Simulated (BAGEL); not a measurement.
# CH2BFN− (SMILES N#C[BH2-]F) at HF/STO-3G (density fitting with qzvpp-jkfit)

What is the vertical singlet–triplet gap of CH2BFN− at HF/STO-3G (density fitting with qzvpp-jkfit)? 

Program for the calculation: BAGEL 1.2.2.

5 further runs of the same task are left out: 4 that didn't finish, 1 set aside as unsound or not needed.

### 1 The system as given

The species is CH2BFN− (6 atoms), meant as a singlet with charge -1. SMILES: `N#C[BH2-]F`. Geometry: relaxed at GFN2-xTB.

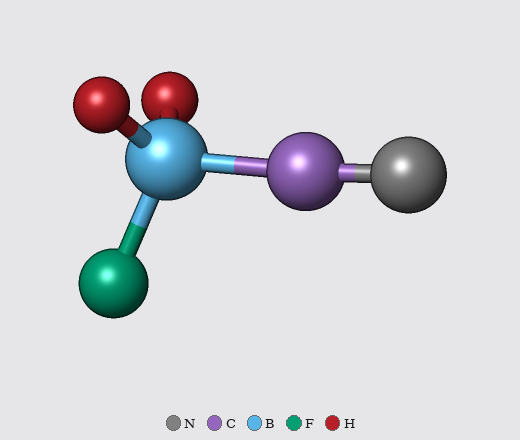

The structure, seen from a chosen angle (nitrogen grey, carbon purple, boron blue, fluorine teal, hydrogen red).

### 2 A single-point energy at HF/STO-3G (density fitting with qzvpp-jkfit)

input.json reads:

```json
{ "bagel" : [

{
  "title" : "molecule",
  "basis" : "sto-3g",
  "df_basis" : "qzvpp-jkfit",
  "angstrom" : true,
  "geometry" : [
    { "atom" : "N", "xyz" : [       0.722410,      -1.937290,       0.820490 ] },
    { "atom" : "C", "xyz" : [       0.334710,      -0.937190,       0.389970 ] },
    { "atom" : "B", "xyz" : [      -0.120860,       0.456860,      -0.171960 ] },
    { "atom" : "F", "xyz" : [      -1.451330,       0.359680,      -0.727330 ] },
    { "atom" : "H", "xyz" : [       0.651130,       0.794000,      -1.057090 ] },
    { "atom" : "H", "xyz" : [      -0.136070,       1.263930,       0.745910 ] }
  ]
},

{
  "title" : "hf",
  "charge" : -1
},

{
  "title" : "print",
  "file" : "orbitals.molden",
  "orbitals" : true
}

]}
```

Command:

```sh
$ BAGEL_NUM_THREADS=1 BAGEL input.json > input.out
```

What it wrote:

```text
* using 1 threads per process

  ===============================================================
  ===============================================================

  *** Geometry ***

  { "atom" : "N", "xyz" : [      1.365157,     -3.660948,      1.550501 ] },
  { "atom" : "C", "xyz" : [      0.632510,     -1.771032,      0.736936 ] },
  { "atom" : "B", "xyz" : [     -0.228392,      0.863340,     -0.324957 ] },
  { "atom" : "F", "xyz" : [     -2.742616,      0.679697,     -1.374455 ] },
  { "atom" : "H", "xyz" : [      1.230457,      1.500443,     -1.997611 ] },
  { "atom" : "H", "xyz" : [     -0.257135,      2.388482,      1.409566 ] },

  Number of auxiliary basis functions:      340

  Since a DF basis is specified, we compute 2- and 3-index integrals:
    o Being stored without compression. Storage requirement is 0.001 GB

  Number of basis functions:       22
  Number of electrons      :       29

    * METHOD: MOLECULE                             0.07

  *** RHF ***

  === Nuclear Repulsion ===
    87.6306700846

      * DIIS with orbital gradients will be used.

  === RHF iteration (sto-3g) ===
      0       -214.55863630          0.02904647           0.01
      1       -214.61787749          0.02244300           0.01
      2       -214.66543627          0.00294051           0.01
      3       -214.66680190          0.00046264           0.01
      4       -214.66686612          0.00009632           0.01
      5       -214.66686881          0.00001360           0.01
      6       -214.66686886          0.00000468           0.01
      7       -214.66686887          0.00000207           0.01
      8       -214.66686887          0.00000110           0.01
      9       -214.66686887          0.00000050           0.01
     10       -214.66686887          0.00000015           0.01
     11       -214.66686887          0.00000004           0.01
     12       -214.66686887          0.00000001           0.01
    * SCF iteration converged.

    * Permanent dipole moment:
           (    0.322079,     0.177272,     0.094926) a.u.

    * METHOD: HF                                   0.13

    * METHOD: PRINT                                0.00

  ===============================================================
```

Run time: 0.34 s. Hardware: 1 thread of Arm Neoverse V1, shared host; peak memory 0.081 GiB.

### 3 The triplet, same level

hf.json reads:

```json
{ "bagel": [

{
  "title": "molecule",
  "basis": "sto-3g",
  "df_basis": "qzvpp-jkfit",
  "angstrom": true,
  "geometry": [
    { "atom": "N", "xyz": [       0.722410,      -1.937290,       0.820490 ] },
    { "atom": "C", "xyz": [       0.334710,      -0.937190,       0.389970 ] },
    { "atom": "B", "xyz": [      -0.120860,       0.456860,      -0.171960 ] },
    { "atom": "F", "xyz": [      -1.451330,       0.359680,      -0.727330 ] },
    { "atom": "H", "xyz": [       0.651130,       0.794000,      -1.057090 ] },
    { "atom": "H", "xyz": [      -0.136070,       1.263930,       0.745910 ] }
  ]
},

{ "title": "uhf", "charge": -1, "nopen": 2 },

{ "title": "print", "file": "orbitals.molden", "orbitals": true }

]}
```

Command:

```sh
$ BAGEL_NUM_THREADS=1 BAGEL hf.json > hf.out
```

What it wrote:

```text
* using 1 threads per process

  ===============================================================
  ===============================================================

  *** Geometry ***

  { "atom" : "N", "xyz" : [      1.365157,     -3.660948,      1.550501 ] },
  { "atom" : "C", "xyz" : [      0.632510,     -1.771032,      0.736936 ] },
  { "atom" : "B", "xyz" : [     -0.228392,      0.863340,     -0.324957 ] },
  { "atom" : "F", "xyz" : [     -2.742616,      0.679697,     -1.374455 ] },
  { "atom" : "H", "xyz" : [      1.230457,      1.500443,     -1.997611 ] },
  { "atom" : "H", "xyz" : [     -0.257135,      2.388482,      1.409566 ] },

  Number of auxiliary basis functions:      340

  Since a DF basis is specified, we compute 2- and 3-index integrals:
    o Being stored without compression. Storage requirement is 0.001 GB

  Number of basis functions:       22
  Number of electrons      :       29

    * METHOD: MOLECULE                             0.07

  *** Open-shell HF ***

  === Nuclear Repulsion ===
    87.6306700846

      * DIIS with orbital gradients will be used.

  === UHF iteration (sto-3g) ===
      0       -214.16529556          0.05485255           0.01
      1       -214.31118302          0.02528001           0.01
      2       -214.35965970          0.01307561           0.01
      3       -214.37650115          0.00760415           0.01
      4       -214.39152885          0.00255245           0.01
      5       -214.39265750          0.00088250           0.01
      6       -214.39293952          0.00016619           0.01
      7       -214.39297788          0.00006506           0.01
      8       -214.39299321          0.00003256           0.01
      9       -214.39299607          0.00003027           0.01
[... 40 lines of this table left out ...]
     50       -214.39299628          0.00000002           0.01
     51       -214.39299628          0.00000002           0.01
     52       -214.39299628          0.00000001           0.01
     53       -214.39299628          0.00000001           0.01
    * SCF iteration converged.

    * S^2 (UHF) is 2.0085

    * Permanent dipole moment:
           (    0.214385,     0.274354,     0.023805) a.u.

    * METHOD: UHF                                  0.58

    * METHOD: PRINT                                0.00

  ===============================================================
```

Run time: 0.76 s. Hardware: 1 thread of Arm Neoverse V1, shared host; peak memory 0.081 GiB.

### 4 Summary of results

Level: HF/STO-3G (density fitting with qzvpp-jkfit).

```
                                                      quantity          value
                                         singlet: total energy  -214.66687 Eh
                                          singlet: HOMO energy       -2.23 eV
                                          singlet: LUMO energy       16.49 eV
singlet: HOMO–LUMO gap (to an unbound level, set by the basis)       18.73 eV
                                         triplet: total energy  -214.39300 Eh
                                                 triplet: ⟨S²⟩          2.009
              vertical energy of the triplet above the singlet       7.452 eV
```

In words: At this shape the triplet lies 7.45 eV (172 kcal/mol) above the singlet. For an anion a state so high probably lies above electron detachment. In a minimal basis such a difference can be off by several eV, whatever the method.
